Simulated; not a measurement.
## Run report: AlCl2F, molecular dynamics (part 3 of 3)

The same run, continued: AlCl2F; RKS r2SCANh-D4/def2-SVP. It belongs to a series of runs on one base structure; here: dynamics from the start.

Geometry of the input (Å):
```
Al -0.0380  0.0000  0.0219
Cl -0.0043  0.0000  2.0931
F  1.3894  0.0000  -0.8022
Cl -1.8148  0.0000  -1.0428
```

## What the program printed, continued
```
md step   285: t =   570.00 fs  T =   169.7 K  F+E_penalty+E_count = -34349.26851196 eV  E_kin = 0.087719 eV  (28 SCF iters)
md step   286: t =   572.00 fs  T =   151.1 K  F+E_penalty+E_count = -34349.25276402 eV  E_kin = 0.078104 eV  (28 SCF iters)
md step   287: t =   574.00 fs  T =   126.8 K  F+E_penalty+E_count = -34349.23427808 eV  E_kin = 0.065553 eV  (28 SCF iters)
md step   288: t =   576.00 fs  T =    83.4 K  F+E_penalty+E_count = -34349.21786807 eV  E_kin = 0.043121 eV  (29 SCF iters)
md step   289: t =   578.00 fs  T =    73.8 K  F+E_penalty+E_count = -34349.20859339 eV  E_kin = 0.038157 eV  (23 SCF iters)
md step   290: t =   580.00 fs  T =    75.3 K  F+E_penalty+E_count = -34349.20703217 eV  E_kin = 0.038951 eV  (23 SCF iters)
md step   291: t =   582.00 fs  T =    85.0 K  F+E_penalty+E_count = -34349.21286330 eV  E_kin = 0.043957 eV  (23 SCF iters)
md step   292: t =   584.00 fs  T =   113.8 K  F+E_penalty+E_count = -34349.22604433 eV  E_kin = 0.058826 eV  (29 SCF iters)
md step   293: t =   586.00 fs  T =   158.0 K  F+E_penalty+E_count = -34349.24352585 eV  E_kin = 0.081686 eV  (24 SCF iters)
md step   294: t =   588.00 fs  T =   183.9 K  F+E_penalty+E_count = -34349.26164147 eV  E_kin = 0.095060 eV  (28 SCF iters)
md step   295: t =   590.00 fs  T =   213.0 K  F+E_penalty+E_count = -34349.27701616 eV  E_kin = 0.110137 eV  (28 SCF iters)
md step   296: t =   592.00 fs  T =   210.2 K  F+E_penalty+E_count = -34349.28496786 eV  E_kin = 0.108691 eV  (27 SCF iters)
md step   297: t =   594.00 fs  T =   189.5 K  F+E_penalty+E_count = -34349.28335963 eV  E_kin = 0.097978 eV  (27 SCF iters)
md step   298: t =   596.00 fs  T =   177.5 K  F+E_penalty+E_count = -34349.27266296 eV  E_kin = 0.091775 eV  (28 SCF iters)
md step   299: t =   598.00 fs  T =   140.4 K  F+E_penalty+E_count = -34349.25608574 eV  E_kin = 0.072599 eV  (29 SCF iters)
these checks for a lower state are left out or cut short: starts, cluster_reference, orbital_swaps, neighbouring_geometries, increment
646 factors; integrals over basis functions are off by at most 4.2e-4 eV
mean field -34349.21297740 eV, -1262.3102941867 hartree, gradient 9.1e-6 eV, S^2 0.000000; 0 other end points of the search recorded, 0 dependent functions left out
the calculation of the forces begins
reference -34349.21298631 eV, -1262.3102945140 hartree; 28, 28 occupied and 40, 40 virtual orbitals, 646 factors
646 factors; integrals over basis functions are off by at most 4.2e-4 eV
mean field evaluation 2304: about -34349.1453 eV, gradient 5.4e0 eV
mean field -34349.21297740 eV, -1262.3102941867 hartree, gradient 9.1e-6 eV, S^2 0.000000; 1 other end points of the search recorded, 0 dependent functions left out
the calculation of the forces begins
reference -34349.21298631 eV, -1262.3102945140 hartree; 28, 28 occupied and 40, 40 virtual orbitals, 646 factors
md step   300: t =   600.00 fs  T =   117.4 K  F+E_penalty+E_count = -34349.23893810 eV  E_kin = 0.060675 eV  (25 SCF iters)
```

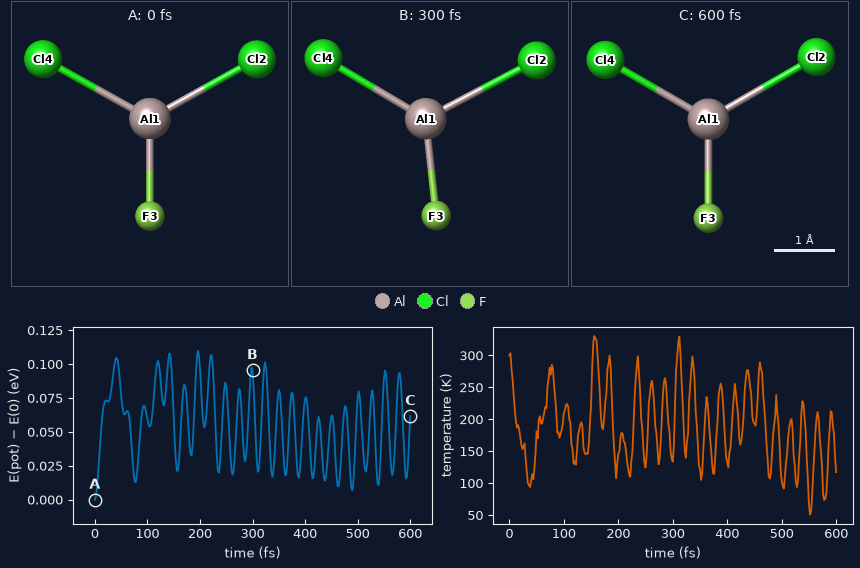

Fig. 1: Frames of the molecular dynamics (ball-and-stick, seen at an oblique angle) above the curves, on which the letters mark them. The trajectory kept here has 301 frames over 600 fs. The temperature starts at 300 K, ranges from 51 to 331 K and averages 183 K over the second half. The potential energy ends 0.062 eV above its first value. After an unweighted best fit of the last frame on the first, the root-mean-square displacement is 0.04 Å.

```
Total energy: -34349.23894700 eV, -1262.3112485519 hartree
Atom 0 at     0.448374    -0.274213     0.185110 Å, force     1.125175    -0.472571     1.354087 eV/Å
Atom 1 at    -0.186100    -1.778542     1.524107 Å, force     0.242147     0.528352    -0.359892 eV/Å
Atom 2 at     1.909386     0.503908     0.432826 Å, force    -0.733298    -0.361498    -0.048219 eV/Å
Atom 3 at    -0.638915     0.137315    -1.461289 Å, force    -0.634025     0.305717    -0.945977 eV/Å
Dipole moment:    -0.111485     0.029402    -0.050518 e Å
```

## Trajectory as extended XYZ (Å, eV, eV/Å), 22 of the 301 frames kept, from step=0 to step=300
```
4
Properties=species:S:1:pos:R:3:forces:R:3 step=0 time_fs=0.0 energy=-34349.30060 temperature=300.0
Al   -0.0380    0.0000    0.0219    0.0192   0.0000  -0.0111
Cl   -0.0043    0.0000    2.0931   -0.0026   0.0000  -0.0040
F     1.3894    0.0000   -0.8022   -0.0187   0.0000   0.0108
Cl   -1.8148    0.0000   -1.0428    0.0021   0.0000   0.0043
4
Properties=species:S:1:pos:R:3:forces:R:3 step=14 time_fs=28.0 energy=-34349.22679 temperature=162.3
Al   -0.0210   -0.0787    0.0394   -0.2053   0.4742  -0.0143
Cl   -0.0309   -0.0779    2.1447    0.1014  -0.1206  -0.6914
F     1.3327    0.0647   -0.9028    0.0276  -0.1941   0.4282
Cl   -1.7691    0.0951   -1.0904    0.0763  -0.1595   0.2775
4
Properties=species:S:1:pos:R:3:forces:R:3 step=29 time_fs=58.0 energy=-34349.23724 temperature=193.9
Al   -0.0187   -0.0465    0.0783   -0.3200   0.2459  -0.7968
Cl   -0.0613   -0.1966    2.1209    0.1008  -0.0790   0.3398
F     1.3245    0.0544   -0.8650    0.3997  -0.0977   0.2735
Cl   -1.7232    0.1469   -1.0934   -0.1804  -0.0693   0.1834
4
Properties=species:S:1:pos:R:3:forces:R:3 step=43 time_fs=86.0 energy=-34349.25200 temperature=213.1
Al   -0.0263    0.0475    0.0286    0.8590  -0.4784   0.8891
Cl   -0.0662   -0.3049    2.1265   -0.0308   0.2408  -0.9027
F     1.4665    0.0179   -0.7080   -0.5060   0.1236   0.2065
Cl   -1.7285    0.1872   -1.1035   -0.3221   0.1140  -0.1929
4
Properties=species:S:1:pos:R:3:forces:R:3 step=57 time_fs=114.0 energy=-34349.21577 temperature=160.4
Al    0.0283    0.0402    0.0524   -0.2873  -0.1080  -1.0260
Cl   -0.0793   -0.3698    2.0432   -0.1727  -0.0690   0.8071
F     1.5752    0.0224   -0.5451   -0.4347   0.1670  -0.1963
Cl   -1.7406    0.2300   -1.1111    0.8947   0.0099   0.4152
4
Properties=species:S:1:pos:R:3:forces:R:3 step=71 time_fs=142.0 energy=-34349.19265 temperature=147.2
Al    0.0504    0.0109   -0.0099    0.3529  -0.4132   1.7134
Cl   -0.0973   -0.4508    2.0288   -0.0957   0.0634  -0.2294
F     1.6016    0.0858   -0.4914    0.5893   0.1449  -0.6548
Cl   -1.6398    0.2700   -1.0713   -0.8465   0.2049  -0.8292
4
Properties=species:S:1:pos:R:3:forces:R:3 step=86 time_fs=172.0 energy=-34349.21666 temperature=184.7
Al    0.1544   -0.0608    0.1007   -1.2072   0.5346  -1.1431
Cl   -0.1231   -0.5691    2.0667    0.0860  -0.1528   0.3550
F     1.6335    0.1951   -0.5779   -0.0016  -0.1013   0.0883
Cl   -1.5935    0.3196   -1.1120    1.1227  -0.2805   0.6998
4
Properties=species:S:1:pos:R:3:forces:R:3 step=100 time_fs=200.0 energy=-34349.20402 temperature=146.0
Al    0.1183   -0.0758    0.0938    1.2043  -0.1690   1.2270
Cl   -0.1266   -0.6838    2.1047    0.2138   0.1704  -0.7455
F     1.5880    0.2434   -0.6025   -0.1006  -0.2063   0.3648
Cl   -1.4560    0.3078   -1.0833   -1.3175   0.2049  -0.8462
4
Properties=species:S:1:pos:R:3:forces:R:3 step=114 time_fs=228.0 energy=-34349.23155 temperature=192.0
Al    0.1568   -0.0842    0.1802   -0.3992   0.5052  -1.5582
Cl   -0.1151   -0.7868    2.0679    0.0232  -0.2250   0.6503
F     1.6076    0.2323   -0.5469    0.0379  -0.1254   0.3957
Cl   -1.4529    0.3087   -1.1322    0.3380  -0.1548   0.5123
4
Properties=species:S:1:pos:R:3:forces:R:3 step=129 time_fs=258.0 energy=-34349.26836 temperature=238.9
Al    0.1448   -0.0619    0.1021   -0.0476  -0.5161   0.8114
Cl   -0.0819   -0.8852    2.0450   -0.0023   0.3680  -0.7553
F     1.6963    0.1944   -0.3856   -0.0222   0.1082  -0.1097
Cl   -1.4607    0.2752   -1.1635    0.0721   0.0398   0.0536
4
Properties=species:S:1:pos:R:3:forces:R:3 step=143 time_fs=286.0 energy=-34349.27224 temperature=264.6
Al    0.1735   -0.1249    0.0757   -0.0710  -0.0550   0.1299
Cl   -0.0663   -0.9561    1.9461   -0.1900  -0.1304   0.2457
F     1.7380    0.2121   -0.2868    0.1494   0.1625  -0.3452
Cl   -1.4270    0.2395   -1.1874    0.1115   0.0229  -0.0304
4
Properties=species:S:1:pos:R:3:forces:R:3 step=157 time_fs=314.0 energy=-34349.26793 temperature=304.1
Al    0.2296   -0.1967    0.0710   -0.3065   0.4617  -0.6114
Cl   -0.1113   -1.0441    1.9055   -0.1094  -0.2496   0.3744
F     1.7788    0.2748   -0.2601   -0.2072  -0.0586  -0.1429
Cl   -1.3696    0.1962   -1.2523    0.6231  -0.1535   0.3799
4
Properties=species:S:1:pos:R:3:forces:R:3 step=171 time_fs=342.0 energy=-34349.26730 temperature=214.0
Al    0.2745   -0.2115    0.0409    0.0805  -0.2220   1.0216
Cl   -0.1769   -1.1300    1.8955    0.2649   0.2902  -0.6831
F     1.8028    0.3288   -0.2690   -0.0993  -0.1168   0.0079
Cl   -1.2496    0.1398   -1.2839   -0.2462   0.0486  -0.3464
4
Properties=species:S:1:pos:R:3:forces:R:3 step=186 time_fs=372.0 energy=-34349.22970 temperature=133.0
Al    0.3269   -0.2409    0.1231   -0.7567   0.5856  -1.5372
Cl   -0.1916   -1.1903    1.8219   -0.1191  -0.5429   1.0432
F     1.8145    0.3203   -0.2526    0.5051   0.0611   0.1141
Cl   -1.1541    0.1088   -1.3381    0.3707  -0.1038   0.3799
4
Properties=species:S:1:pos:R:3:forces:R:3 step=200 time_fs=400.0 energy=-34349.22599 temperature=133.0
Al    0.3537   -0.2129    0.0595    0.0097  -0.9147   1.4678
Cl   -0.1670   -1.3025    1.8413    0.3831   0.6885  -1.0021
F     1.8962    0.2973   -0.1861    0.1006   0.0575   0.0618
Cl   -1.0623    0.0759   -1.3721   -0.4934   0.1687  -0.5275
4
Properties=species:S:1:pos:R:3:forces:R:3 step=214 time_fs=428.0 energy=-34349.24354 temperature=182.1
Al    0.3767   -0.2689    0.1534    0.1450   0.7252  -1.6968
Cl   -0.1178   -1.3576    1.7756   -0.2722  -0.5618   0.9594
F     1.9192    0.2978   -0.0660   -0.2963  -0.0785   0.1494
Cl   -0.9876    0.0714   -1.4284    0.4234  -0.0849   0.5880
4
Properties=species:S:1:pos:R:3:forces:R:3 step=229 time_fs=458.0 energy=-34349.27163 temperature=273.7
Al    0.3912   -0.3081    0.0951    0.9347  -0.1959   0.9403
Cl   -0.1022   -1.4795    1.7640   -0.0024   0.2331  -0.3842
F     1.9378    0.3136    0.1015   -0.5669  -0.1466  -0.1202
Cl   -0.8829    0.0523   -1.4559   -0.3654   0.1095  -0.4360
4
Properties=species:S:1:pos:R:3:forces:R:3 step=243 time_fs=486.0 energy=-34349.28187 temperature=190.2
Al    0.4677   -0.3563    0.1338   -0.5582   0.1843  -0.5113
Cl   -0.1069   -1.5632    1.7096   -0.0526  -0.0826   0.0270
F     1.9488    0.3506    0.2006    0.1516   0.0663  -0.0674
Cl   -0.8118    0.0576   -1.4960    0.4592  -0.1681   0.5517
4
Properties=species:S:1:pos:R:3:forces:R:3 step=257 time_fs=514.0 energy=-34349.27836 temperature=188.4
Al    0.4976   -0.3543    0.1330   -0.7771  -0.4341   0.2046
Cl   -0.1176   -1.6133    1.6517   -0.0167  -0.1027   0.0817
F     1.9366    0.3731    0.2524    0.9957   0.4725   0.0444
Cl   -0.7218    0.0456   -1.4686   -0.2019   0.0644  -0.3307
4
Properties=species:S:1:pos:R:3:forces:R:3 step=271 time_fs=542.0 energy=-34349.28111 temperature=201.9
Al    0.5216   -0.3179    0.1611   -0.3446  -0.4798   0.3695
Cl   -0.1495   -1.6930    1.6128    0.2978   0.4449  -0.3860
F     1.9762    0.4393    0.3142   -0.0305  -0.0238   0.0232
Cl   -0.6936    0.0464   -1.4784    0.0773   0.0587  -0.0067
4
Properties=species:S:1:pos:R:3:forces:R:3 step=286 time_fs=572.0 energy=-34349.25276 temperature=151.1
Al    0.4971   -0.3235    0.2271    0.2319   0.8081  -1.2527
Cl   -0.1709   -1.7212    1.5359   -0.1696  -0.5335   0.6707
F     1.9517    0.4647    0.3673   -0.3845  -0.2341   0.1117
Cl   -0.6590    0.0760   -1.4899    0.3222  -0.0405   0.4702
4
Properties=species:S:1:pos:R:3:forces:R:3 step=300 time_fs=600.0 energy=-34349.23894 temperature=117.4
Al    0.4484   -0.2742    0.1851    1.1252  -0.4726   1.3541
Cl   -0.1861   -1.7785    1.5241    0.2421   0.5284  -0.3599
F     1.9094    0.5039    0.4328   -0.7333  -0.3615  -0.0482
Cl   -0.6389    0.1373   -1.4613   -0.6340   0.3057  -0.9460
```

## Key numbers

```json
{"quantity": "outcome", "value": "finished"}
{"quantity": "mean temperature over the second half", "value": "183 K"}
{"quantity": "trajectory", "value": "300 steps, 600 fs"}
{"quantity": "ensemble", "value": "nvt_langevin"}
{"quantity": "temperature in the input", "value": "400.0 K"}
{"quantity": "time step", "value": "2.0 fs"}
{"quantity": "potential energy (last step)", "value": "−34349.2389 eV"}
{"quantity": "mean-field energy (last step)", "value": "−34349.2130 eV"}
{"quantity": "largest force (length of the vector) (last step)", "value": "1.823 eV/Å"}
{"quantity": "wall time", "value": "17 min (CPU time 33 min)"}
{"quantity": "peak memory", "value": "0.14 GiB"}
```

## Notes

The mean temperature stays far from the 400 K of the thermostat over the second half: the run isn't equilibrated.

Hardware: 2 threads of Arm Neoverse N1. The host was shared, and the program was a development build.
